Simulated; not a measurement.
# 73SiO₂–27K₂O (mol %) glass: a cell of the computed structure

A 73SiO₂–27K₂O (mol %) glass at 2.38 g/cm³. 90 atoms were melted at 4000 K with the pair potential of Pedone and co-workers (2006) and cooled to 300 K at 50 K/ps. After that the atoms were relaxed with PBE in the fixed cell. The frame is the periodic cell; solids at its faces reach over the edge.

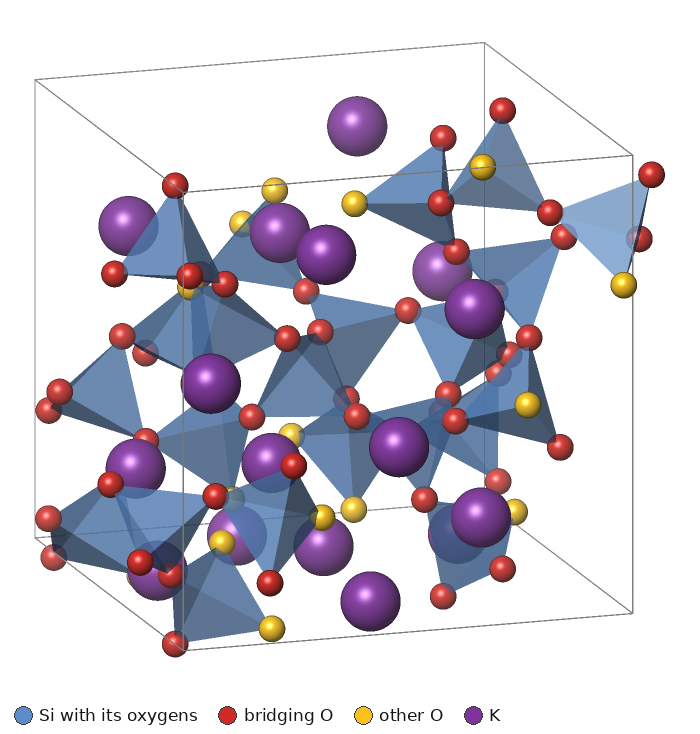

Each solid has a Si atom inside and that atom's oxygens at its corners. 36 of the 52 oxygens (red) bridge: they belong to two or more such atoms. The other 16 (yellow) don't. Neighbouring polyhedra share one corner each, never an edge. From a yellow oxygen the nearest K is 2.5 Å away on average, from a red one 3.0 Å: K sits where the network is cut.

Cost of the run (relaxation of atoms, PBE, K8Si11O26, 90 atoms, k-mesh 1×1×1, cutoff 420 eV): 1.9 min of wall time on 4 threads of Intel Xeon 6975P-C (Granite Rapids), shared host.
